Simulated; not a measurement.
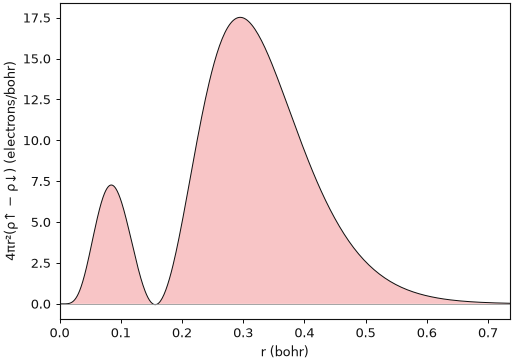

System: the neptunium ion Np⁵³⁺, configuration [Kr] 4d4 (high spin). Method: scalar-relativistic Kohn-Sham, BLYP, spin-polarised, spherical densities, finite nucleus; computed with the in-house radial solver.

The plot shows the radial spin density.

> Describe it and give its main numbers.

The curve integrates to 4 unpaired electrons, held by 4d (+4). Its largest value, 17.5 electrons/bohr, lies near r = 0.30 bohr. Regions of the opposite sign are negligible.

The run behind this took 0.21 s of wall time on one thread (processor not recorded).
